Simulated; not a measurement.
**Simulated STM of Co(0001)-(2x1)-Ag surface alloy**

Aim: Tersoff-Hamann images and vacuum spectra of Co(0001)-(2x1)-Ag surface alloy.

Program: an electronic-structure code. Level of theory: plane-wave DFT, PBE-D3(BJ), built-in PAW, in the first sound run; inputs show where later runs differ. Results are calculated unless marked as measured.

## Step 1: Set-up

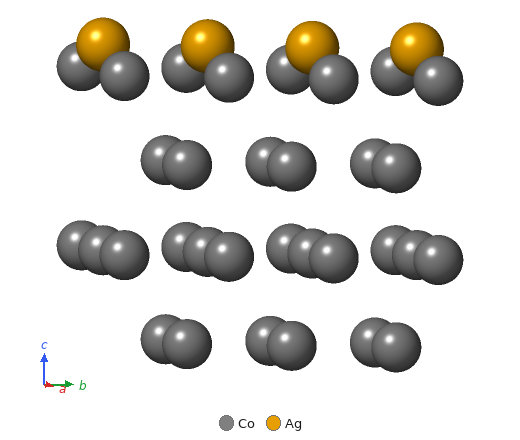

The cell as given, from the side, with the c axis up (cobalt grey, silver orange). 1×3×1 cells are drawn. Some periodic images of atoms are drawn too.

The cell holds 8 atoms: 7 Co and 1 Ag. Its edges and angles: a = 5.020 Å, b = 2.510 Å, c = 23.711 Å, α = 90.0°, β = 90.0°, γ = 60.0°. Vacuum lies along c.

## Step 2: Relaxing the slab

The structure is relaxed first, because levels and dipoles at a surface follow the positions of the outer atoms.

File input.yaml:

```yaml
crystal:
  lattice:
    - [5.02, 0.0, 0.0]
    - [1.255, 2.1737237635, 0.0]
    - [0.0, 0.0, 23.71083]
  atoms:
    - { symbol: Co, position: [0.33333333, 0.66666667, 0.3584859746], spin: 1.7 }
    - { symbol: Co, position: [0.83333333, 0.66666667, 0.3584859746], spin: 1.7 }
    - { symbol: Co, position: [0.0, 0.0, 0.444337461], spin: 1.7 }
    - { symbol: Co, position: [0.5, 0.0, 0.444337461], spin: 1.7 }
    - { symbol: Co, position: [0.33333333, 0.66666667, 0.5301889474], spin: 1.7 }
    - { symbol: Co, position: [0.83333333, 0.66666667, 0.5301889474], spin: 1.7 }
    - { symbol: Co, position: [0.0, 0.0, 0.6160404338], spin: 1.7 }
    - { symbol: Ag, position: [0.5, 0.0, 0.6415140254] }
magnetization:
  spin_polarized: true
kpoints:
  mp_grid: { grid: [7, 13, 1] }
hamiltonian:
  xc: pbe
  dispersion: d3bj
scf:
  occupations: { method: fermi_dirac, width: 0.1 }
  convergence: { dr2_threshold: 1.0e-08 }
efield:
  axis: 3
  dipole_correction: true
  ramp_position: 0.97
  ramp_width: 0.06
relax:
  f_tol: 0.015
  max_steps: 90
  constraints: [{ sites: [0, 1, 2, 3] }]
output:
  write_potential: true
  write_density: true
  volumetric_format: npy
```

Run with:

```bash
$ dft run input.yaml --threads 4 --pin off --max-ram 6144MiB --backend cpu --events-out ev --progress --plain --runs-dir out
```

Numbers of over 12 decimals in the logs are rounded to 6 here.

What it wrote:

```text
Warning: crystal.symmetry: narrowed to the stabiliser of the k-point mesh — unitary ops 2 → 1; excluded 1 operation that carries a point of the 7×13×1 mesh (shift [0, 0, 0]) off the mesh (the run samples exactly the mesh kpoints.mp_grid names, as under crystal.symmetry.detect: false, and its converged state has the mesh's symmetry, not the crystal's; ε∞, the Born charges and the force constants of a linear response (`dielectric:` by the response, `phonons.method: dfpt`) are averaged over those of the crystal's operations that the state keeps within a tolerance, where `mesh_tensors`, `unaveraged_element` or `gamma_mean_max_change_ev_ang2` stands beside them; [rest of the remark cut]
Engine: dft, x86_64-unknown-linux-gnu
Pseudopotentials: kind: paw
Pseudopotential: Co, paw, valence charge 17, recommended cutoff 420 eV (normal), Co.paw
Pseudopotential: Ag, paw, valence charge 19, recommended cutoff 420 eV (normal), Ag.paw
Functional definition: PBE
  parameter kappa = 0.804
  parameter beta = 0.066725
  exchange = pbe_x(kappa = kappa, mu = beta*pi^2/3)
  correlation = pbe_c(beta = beta)
Crystal: 8 atoms, lattice volume = 258.735 Å³
Basis set: ecut = 420 eV, 5085 PW (Γ), exchange–correlation on 72×36×320 points (8 copies of the dense FFT grid, shifted against one another)
Bands: 90, of which v1, the nominal top of the filled ones, is band 69 counted from 1 (68 counted from 0)
Symmetry: 1 space group operations
k-points: 46 of 91 (time reversal used)
Non-local potential: Co, projectors of the file, l = 0: 3, l = 1: 2, l = 2: 3, l = 3: 1
Non-local potential: Ag, projectors of the file, l = 0: 3, l = 1: 2, l = 2: 2, l = 3: 1
PAW form: soft (Blöchl's): semilocal exchange-correlation on the pseudo side does not see the compensation charge
PAW one-centre angular grid: Co, 590 points (default); XC on 64 Gauss nodes
PAW one-centre angular grid: Ag, 590 points (default); XC on 64 Gauss nodes
Initial density: superposition of atomic densities (neutral atoms: chi_scale 0, normalization atom)
Starting moments: Σ|m| = 11.9 μB on 7 of 8 sites
Initial wavefunctions: pseudopotential atomic-orbital guess
Functional: x = pbe(κ = 0.804, μ = 0.219515), c = pbe(β = 0.066725)
SCF iter   1: F=—  HF=-43469.604091 eV  |F-HF|=—  |Δ(HF+E_count)|=         —  Δρ=4.79e-2 (↑2.49e-2 ↓4.79e-2)  dr2=4.91e1  dr2_m=1.20e0  M=12.111 μB ∫|m|=12.485 μB  β_m=1.00  ethr=3.10e-3  p=0.000 e·Å  D=2.15e-7 V/Å  ΔV_dip=-0.00 eV  dr2_dipole=1.04e1  V_vac-E_F(+/−)=6.95/6.95 eV  ⟨swp⟩=10.0  Hψ=41564  notcnv=0  defer=213
Mixer restart at iter 1: flushing history
efield: sawtooth ramp at fractional position 0.9700 (set: `efield.ramp_position`, or a place that a band, a saddle search or an elastic batch's reference lends), width 0.0600; the density the first Hamiltonian is built on has a dipole p = 0.000 e·Å; the dipole correction subtracts the counter field D = 2.15e-7 V/Å, which shifts the + side's vacuum level by -0.00 eV against the − side's; the planar-averaged density in the ramp window peaks in size at 1.5e-5 e/Å³
preconditioner: auto → LDOS  [metal: Δε(μ)=0.003 eV  Ē_g=6.965 eV  σ=0.100 eV  W_gap=0.01  n_scr=48 (ndim 8)  ℏωp=19.9 eV  f_vac=0.579  D(μ)=10.32/eV (n_scr^D=68)]
spin=Collinear: LDOS preconditioning applied to the charge; magnetization (m = ρ↑ − ρ↓) channel mixes plain (no charge-response kernel on spin).
SCF iter   2: F=—  HF=-43468.187730 eV  |F-HF|=—  |Δ(HF+E_count)|=    1.42e0  Δρ=2.18e-2 (↑2.18e-2 ↓1.43e-2)  dr2=1.41e1  dr2_m=1.08e-1  M=12.034 μB ∫|m|=12.900 μB  β_m=0.35  ethr=3.10e-3  p=0.004 e·Å  D=3.10e-3 V/Å  ΔV_dip=-0.07 eV  dr2_dipole=3.51e0  V_vac-E_F(+/−)=6.11/6.19 eV  ⟨swp⟩=2.6  Hψ=14298  notcnv=0  defer=473
density mixer auto → msr1: a metal under ldos (density of states about μ 2.92 of a free-electron gas's, 48 screened modes)
SCF iter   3: F=—  HF=-43471.051808 eV  |F-HF|=—  |Δ(HF+E_count)|=    2.86e0  Δρ=1.04e-2 (↑1.04e-2 ↓6.67e-3)  dr2=3.14e0  dr2_m=6.24e-2  M=11.937 μB ∫|m|=13.105 μB  β_m=0.40  ethr=3.10e-3  p=0.005 e·Å  D=3.36e-3 V/Å  ΔV_dip=-0.08 eV  dr2_dipole=9.14e-1  V_vac-E_F(+/−)=5.45/5.53 eV  ⟨swp⟩=2.8  Hψ=13441  notcnv=0  defer=488
SCF iter   4: F=—  HF=-43472.392635 eV  |F-HF|=—  |Δ(HF+E_count)|=    1.34e0  Δρ=8.53e-3 (↑6.27e-3 ↓8.53e-3)  dr2=4.05e-1  dr2_m=8.94e-2  M=11.901 μB ∫|m|=13.234 μB  β_m=0.60  ethr=2.27e-3  p=0.009 e·Å  D=6.42e-3 V/Å  ΔV_dip=-0.15 eV  dr2_dipole=9.06e-2  V_vac-E_F(+/−)=4.98/5.13 eV  ⟨swp⟩=2.2  Hψ=9991  notcnv=0  defer=526
SCF iter   5: F=—  HF=-43472.808567 eV  |F-HF|=—  |Δ(HF+E_count)|=   4.16e-1  Δρ=2.34e-3 (↑1.93e-3 ↓2.34e-3)  dr2=6.03e-2  dr2_m=2.54e-3  M=11.890 μB ∫|m|=13.210 μB  β_m=0.63  ethr=2.94e-4  p=0.008 e·Å  D=5.62e-3 V/Å  ΔV_dip=-0.13 eV  dr2_dipole=1.16e-2  V_vac-E_F(+/−)=4.84/4.98 eV  ⟨swp⟩=2.8  Hψ=15792  notcnv=0  defer=546
SCF iter   6: F=—  HF=-43472.807102 eV  |F-HF|=—  |Δ(HF+E_count)|=         —  Δρ=1.54e-3 (↑1.54e-3 ↓1.26e-3)  dr2=2.08e-2  dr2_m=3.68e-3  M=11.879 μB ∫|m|=13.167 μB  β_m=0.63  ethr=4.37e-5  p=0.009 e·Å  D=6.37e-3 V/Å  ΔV_dip=-0.15 eV  dr2_dipole=9.72e-3  V_vac-E_F(+/−)=4.88/5.04 eV  ⟨swp⟩=2.4  Hψ=14189  notcnv=0  defer=541
SCF iter   7: F=—  HF=-43472.805198 eV  |F-HF|=—  |Δ(HF+E_count)|=   1.90e-3  Δρ=6.34e-4 (↑4.80e-4 ↓6.34e-4)  dr2=1.39e-3  dr2_m=3.67e-4  M=11.878 μB ∫|m|=13.159 μB  β_m=0.67  ethr=1.51e-5  p=0.005 e·Å  D=3.73e-3 V/Å  ΔV_dip=-0.09 eV  dr2_dipole=2.20e-5  V_vac-E_F(+/−)=4.92/5.01 eV  ⟨swp⟩=2.1  Hψ=11261  notcnv=0  defer=541
SCF iter   8: F=—  HF=-43472.806391 eV  |F-HF|=—  |Δ(HF+E_count)|=   1.19e-3  Δρ=5.18e-4 (↑5.18e-4 ↓1.95e-4)  dr2=1.84e-3  dr2_m=1.46e-4  M=11.873 μB ∫|m|=13.156 μB  β_m=0.67  ethr=1.00e-6  p=0.006 e·Å  D=4.04e-3 V/Å  ΔV_dip=-0.10 eV  dr2_dipole=6.71e-4  V_vac-E_F(+/−)=4.91/5.00 eV  ⟨swp⟩=2.8  Hψ=16373  notcnv=0  defer=541
SCF iter   9: F=—  HF=-43472.806293 eV  |F-HF|=—  |Δ(HF+E_count)|=   9.76e-5  Δρ=1.53e-4 (↑1.32e-4 ↓1.53e-4)  dr2=1.51e-4  dr2_m=9.45e-6  M=11.869 μB ∫|m|=13.154 μB  β_m=0.57  ethr=1.00e-6  p=0.005 e·Å  D=3.53e-3 V/Å  ΔV_dip=-0.08 eV  dr2_dipole=2.62e-5  V_vac-E_F(+/−)=4.91/4.99 eV  ⟨swp⟩=2.2  Hψ=13063  notcnv=0  defer=541
SCF iter  10: F=—  HF=-43472.806277 eV  |F-HF|=—  |Δ(HF+E_count)|=   1.58e-5  Δρ=5.05e-5 (↑3.21e-5 ↓5.05e-5)  dr2=7.46e-6  dr2_m=2.28e-6  M=11.868 μB ∫|m|=13.154 μB  β_m=0.68  ethr=1.09e-7  p=0.005 e·Å  D=3.33e-3 V/Å  ΔV_dip=-0.08 eV  dr2_dipole=2.03e-8  V_vac-E_F(+/−)=4.91/4.99 eV  ⟨swp⟩=2.5  Hψ=13010  notcnv=0  defer=541
[...]
preconditioner: auto → LDOS  [metal: Δε(μ)=0.009 eV  Ē_g=7.137 eV  σ=0.100 eV  W_gap=0.02  n_scr=30 (ndim 8)  ℏωp=19.9 eV  f_vac=0.597  D(μ)=8.35/eV (n_scr^D=48)]
spin=Collinear: LDOS preconditioning applied to the charge; magnetization (m = ρ↑ − ρ↓) channel mixes plain (no charge-response kernel on spin).
SCF iter   2: F=—  HF=-43472.938405 eV  |F-HF|=—  |Δ(HF+E_count)|=   9.22e-5  Δρ=6.10e-5 (↑5.60e-5 ↓6.10e-5)  dr2=1.64e-5  dr2_m=2.27e-7  M=11.741 μB ∫|m|=12.986 μB  β_m=0.32  ethr=9.50e-8  p=0.008 e·Å  D=5.53e-3 V/Å  ΔV_dip=-0.13 eV  dr2_dipole=1.50e-7  V_vac-E_F(+/−)=4.85/4.98 eV  ⟨swp⟩=2.1  Hψ=12583  notcnv=0  defer=560
density mixer auto → msr1: a metal under ldos (density of states about μ 2.57 of a free-electron gas's, 48 screened modes)
SCF iter   3: F=—  HF=-43472.938404 eV  |F-HF|=—  |Δ(HF+E_count)|=   9.02e-7  Δρ=4.37e-5 (↑4.37e-5 ↓3.43e-5)  dr2=4.38e-6  dr2_m=7.24e-7  M=11.741 μB ∫|m|=12.986 μB  β_m=0.54  ethr=1.19e-8  p=0.008 e·Å  D=5.53e-3 V/Å  ΔV_dip=-0.13 eV  dr2_dipole=4.22e-8  V_vac-E_F(+/−)=4.85/4.98 eV  ⟨swp⟩=2.1  Hψ=11739  notcnv=0  defer=560
SCF iter   4: F=—  HF=-43472.938406 eV  |F-HF|=—  |Δ(HF+E_count)|=   1.98e-6  Δρ=1.49e-5 (↑1.49e-5 ↓1.34e-5)  dr2=6.40e-7  dr2_m=1.58e-7  M=11.741 μB ∫|m|=12.986 μB  β_m=0.66  ethr=3.17e-9  p=0.008 e·Å  D=5.50e-3 V/Å  ΔV_dip=-0.13 eV  dr2_dipole=6.80e-10  V_vac-E_F(+/−)=4.85/4.98 eV  ⟨swp⟩=2.0  Hψ=11752  notcnv=0  defer=560
SCF iter   5: F=—  HF=-43472.938406 eV  |F-HF|=—  |Δ(HF+E_count)|=   6.90e-7  Δρ=8.98e-6 (↑8.98e-6 ↓7.42e-6)  dr2=4.51e-7  dr2_m=8.02e-8  M=11.741 μB ∫|m|=12.986 μB  β_m=0.65  ethr=4.64e-10  p=0.008 e·Å  D=5.48e-3 V/Å  ΔV_dip=-0.13 eV  dr2_dipole=6.95e-8  V_vac-E_F(+/−)=4.85/4.98 eV  ⟨swp⟩=2.3  Hψ=15517  notcnv=0  defer=560
SCF iter   6: F=—  HF=-43472.938407 eV  |F-HF|=—  |Δ(HF+E_count)|=   1.59e-7  Δρ=3.88e-6 (↑3.52e-6 ↓3.88e-6)  dr2=8.52e-8  dr2_m=1.90e-8  M=11.741 μB ∫|m|=12.986 μB  β_m=0.67  ethr=3.27e-10  p=0.008 e·Å  D=5.48e-3 V/Å  ΔV_dip=-0.13 eV  dr2_dipole=9.53e-9  V_vac-E_F(+/−)=4.85/4.98 eV  ⟨swp⟩=3.1  Hψ=16398  notcnv=0  defer=560
SCF iter   7: F=—  HF=-43472.938407 eV  |F-HF|=—  |Δ(HF+E_count)|=   4.40e-8  Δρ=1.96e-6 (↑1.96e-6 ↓1.20e-6)  dr2=1.31e-8  dr2_m=2.91e-9  M=11.741 μB ∫|m|=12.986 μB  β_m=0.66  ethr=6.17e-11  p=0.008 e·Å  D=5.48e-3 V/Å  ΔV_dip=-0.13 eV  dr2_dipole=8.19e-10  V_vac-E_F(+/−)=4.85/4.98 eV  ⟨swp⟩=2.2  Hψ=12472  notcnv=0  defer=560
SCF iter   8: F=—  HF=-43472.938407 eV  |F-HF|=—  |Δ(HF+E_count)|=   3.95e-9  Δρ=1.37e-6 (↑9.12e-7 ↓1.37e-6)  dr2=1.25e-8  dr2_m=3.98e-10  M=11.741 μB ∫|m|=12.986 μB  β_m=0.59  ethr=9.53e-12  p=0.008 e·Å  D=5.48e-3 V/Å  ΔV_dip=-0.13 eV  dr2_dipole=1.28e-9  V_vac-E_F(+/−)=4.85/4.98 eV  ⟨swp⟩=2.3  Hψ=13519  notcnv=0  defer=560
SCF iter   9: F=-43472.938407 eV  HF=-43472.938407 eV  |F-HF|=2.02e-9  |Δ(HF+E_count)|=  8.59e-10  Δρ=9.91e-7 (↑4.08e-7 ↓9.91e-7)  dr2=4.84e-9  dr2_m=2.64e-10  M=11.741 μB ∫|m|=12.986 μB  ethr=7.25e-12  p=0.008 e·Å  D=5.48e-3 V/Å  ΔV_dip=-0.13 eV  dr2_dipole=2.53e-10  V_vac-E_F(+/−)=4.85/4.98 eV  ⟨swp⟩=7.0  Hψ=48995  notcnv=0
SCF 5 converged in 9 iterations: F = -43472.938407 eV  dr2 = 4.84e-9
relax step   5: F+E_penalty+E_count = -43472.93840660 eV  Δ(F+E_penalty+E_count) = -5.851e-5 eV  max|allowed force component| = 6.757e-3 eV/Å  Δτ_max = 0.0043 Å  (9 SCF iters, accepted)
NSCF: frozen V_eff on 46 k-points
the band table was solved once a step of the walk had ended and its energy, with any forces and stress, was formed, with the checks that follow a solve (44584 applications of the Hamiltonian). They found nothing against the state; the energy, forces and stress were not computed again (output.eigenvalues in the input reference)
WARN: The output density's exchange-correlation potential varies sharply where the density is thin. Do not read a vacuum level from v_tot or v_xc, or from such a field of the output density. On a cell that repeats whose density bears no net charge and no dipole along the vacuum's axis use v_es (v_loc + v_h of the components); under efield.dipole_correction with no amplitude use v_es + v_field, which holds any externa [...]
SCF converged after 9 iterations
Magnetization: 11.7406 μB (74.8703 up, 63.1297 down)
Absolute magnetization: 12.9904 μB (∫|ρ↑−ρ↓|, with the PAW one-centre terms)
Spin contamination: 0.2809 ħ² per cell (⟨S²⟩ above its minimum at these occupations)
Per-site moments (μB) at R_I (Å): [(1.808902, 1.030734), (1.810430, 1.030734), (1.737251, 1.006549), (1.711227, 1.002907), (1.722800, 0.980479), (1.677936, 0.980480), (1.735658, 0.980479), (0.031722, 1.035375)]
Free energy (F): -43472.938407 eV
Harris-Foulkes:  -43472.938407 eV  (|F-HF|=2.02e-9)
Internal energy: -43472.662789 eV  (E = F + TS)
E sigma→0 (E₀):  -43472.800598 eV
Entropy (-TS):   -0.275618 eV (-34.452 meV/atom)
Fermi energy:    3.574797 eV
Dipole field:    D = 0.005459 V/Å  (p = 0.007806 e·Å, saw-weighted, corrected)
Work function:   Φ+ = 4.8546 eV   Φ− = 4.9840 eV
Levels:          The Fermi level and band energies are counted from a zero that moves with the ramp; work functions are not
--- Per-component energies (eV) ---
  E_band       = -4001.059907
  E_kinetic    = 3697.646185
  E_local      = -292224.270733  (includes V_loc(G=0)·N_el)
  E_nonlocal   = 3269.230195
  E_hartree    = 143381.870183
  E_xc         = -1293.072364
  E_vxc        = -1664.513750  (∫ρ·V_xc dr)
  E_paw        = -14514.771574  (= ΣΔE_a)
  E_vpaw       = -3843.080069  (= ΣTr[D̂ρ^β])
  E_aug_tail   = 0.000858  (compensation charges beyond the density's cutoff)
  E_efield     = 0.000021  (sawtooth field / dipole correction)
  E_vefield    = 0.186066  (∫n·V_field dr)
  E_ewald      = 114213.291947
  E_disp       = -2.587507  (pairwise vdW)
  E_smearing   = -0.275618  (= −TS)
  E_closure    = -0.000000  (closes the sum)
  Σ components = -43472.938407   (vs F -43472.938407, Δ=0.00e0)
--- Forces (eV/Å), atoms counted from 1 ---
  atom   1  Co     0.00982808    -0.00641266     0.52001821
  atom   2  Co     0.00258764    -0.00258531     0.45068263
  atom   3  Co     0.11974864    -0.06845964    -0.38743371
  atom   4  Co    -0.13176835     0.07721221    -0.58616624
  atom   5  Co     0.00149446    -0.00083836     0.00053640
  atom   6  Co    -0.00230192     0.00130376     0.00004684
  atom   7  Co     0.00675695    -0.00389855     0.00189268
  atom   8  Ag    -0.00634469     0.00367784     0.00044383
  max |Σ_I F_I| component: 2.06e-5 eV/Å
--- Band table (eV; the first three rows and the last of 92) ---
  k-point 0 ↑: bands = [... 65 lower, 2.2469, 2.2499, 2.4070, 2.4381, 2.5860, 2.6338, 2.6670, 2.7919, ... 17 higher]
  k-point 1 ↑: bands = [... 65 lower, 2.0994, 2.2251, 2.2856, 2.3933, 2.4813, 2.5990, 2.6531, 2.6553, ... 17 higher]
  k-point 2 ↑: bands = [... 65 lower, 1.8959, 1.9582, 2.1132, 2.2860, 2.3280, 2.4847, 2.5925, 2.6810, ... 17 higher]
  k-point 45 ↓: bands = [... 65 lower, 3.6813, 3.7106, 3.8118, 3.9684, 4.0575, 4.0810, 4.1961, 4.2853, ... 17 higher]
--- Relaxed structure (5 steps of the walk, 5 accepted, 0 SCFs on fresh bases) ---
  F+E_penalty+E_count = -43472.93840660 eV   max|allowed force component| = 6.757e-3 eV/Å
  atoms:
    - { symbol: Co, position: [0.33333333, 0.66666667, 0.358486] }
    - { symbol: Co, position: [0.833333, 0.66666667, 0.358486] }
    - { symbol: Co, position: [0.0, 0.0, 0.444337] }
    - { symbol: Co, position: [0.500000, 0.0, 0.444337] }
    - { symbol: Co, position: [0.342509, 0.656828, 0.528307] }
    - { symbol: Co, position: [0.830812, 0.668451, 0.527013] }
    - { symbol: Co, position: [-0.00056957, 0.000201834, 0.606361] }
    - { symbol: Ag, position: [0.499599, -2.194331256334211e-5, 0.632539] }
```

It took 4.2 min on 4 threads of Intel Xeon Platinum 8488C (Sapphire Rapids), shared host; peak memory 1.9 GiB.

Relaxation path:

| step | energy less that of the first step (eV) | largest force component (eV/Å) |
| --- | --- | --- |
| 1 | 0.0000 | 0.9077 |
| 2 | -0.1015 | 0.5035 |
| 3 | -0.1295 | 0.1020 |
| 4 | -0.1321 | 0.0204 |
| 5 | -0.1321 | 0.0068 |

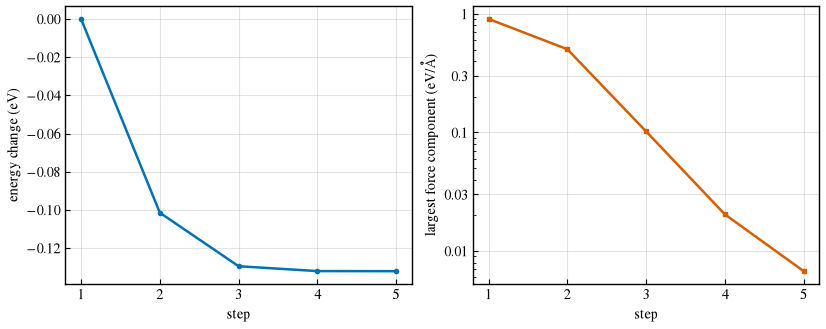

Energy and largest force along the relaxation.

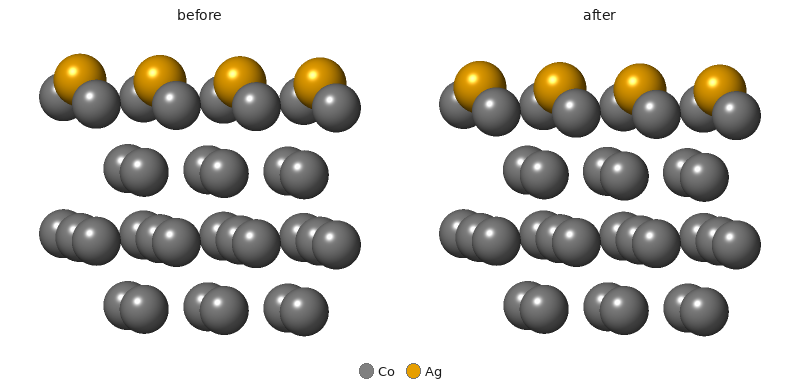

Before and after, at one scale.

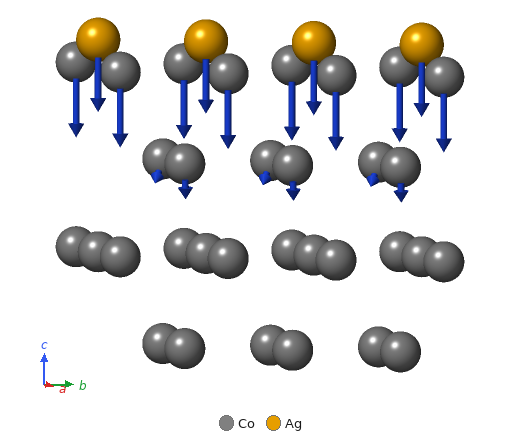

Displacements in the relaxation, exaggerated; the longest in the cell stands for 0.23 Å. 1×3×1 cells are drawn. Some periodic images of atoms are drawn too.

The atoms that moved most (Å):

| atom | dx | dy | dz | length |
| --- | --- | --- | --- | --- |
| Co7 | -0.003 | 0.000 | -0.230 | 0.230 |
| Ag8 | -0.002 | 0.000 | -0.213 | 0.213 |
| Co6 | -0.010 | 0.004 | -0.075 | 0.076 |
| Co5 | 0.034 | -0.021 | -0.045 | 0.060 |

Numbers from this step:

```
energy at zero smearing        : -43472.8006 eV
total moment                   : 11.74 μB
site moments                   : 1.809, 1.810, 1.737, 1.711, 1.723, 1.678, 1.736, 0.03172 μB
work function, upper face      : 4.855 eV
work function, lower face      : 4.984 eV
dipole along the normal        : 0.007806 e·Å
step between the vacuum levels : -0.1294 eV
```

Site moment by atom:

| atom | site moment (μB) |
| --- | --- |
| Co1 | 1.81 |
| Co2 | 1.81 |
| Co3 | 1.74 |
| Co4 | 1.71 |
| Co5 | 1.72 |
| Co6 | 1.68 |
| Co7 | 1.74 |
| Ag8 | 0.03 |

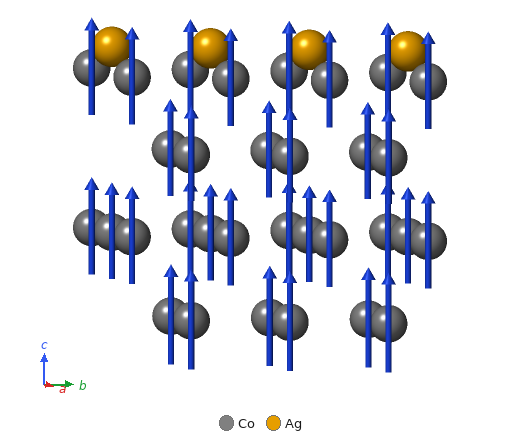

Site moment as arrows, the longest 1.81 μB. Up and down stand for the sign. Arrows give size and sign along the axis of quantisation, drawn up and down the page. 1×3×1 cells are drawn. Some periodic images of atoms are drawn too.

The relaxation took 5 steps and lowered the energy by 0.13 eV; the largest force on the free atoms ends at 0.0068 eV/Å.

The work function of the upper face is 4.85 eV.

(Continued in part 2 of 3.)

[Logs are printed without paths, hosts, clocks, repeated set-up lines and the standing remarks that a program may print on its own settings, such as how far it seeks lower states.]

[Hosts, paths, dates, database ids (printed as entryN), source tags and the programs' standing remarks are cut or masked in the printed files.]
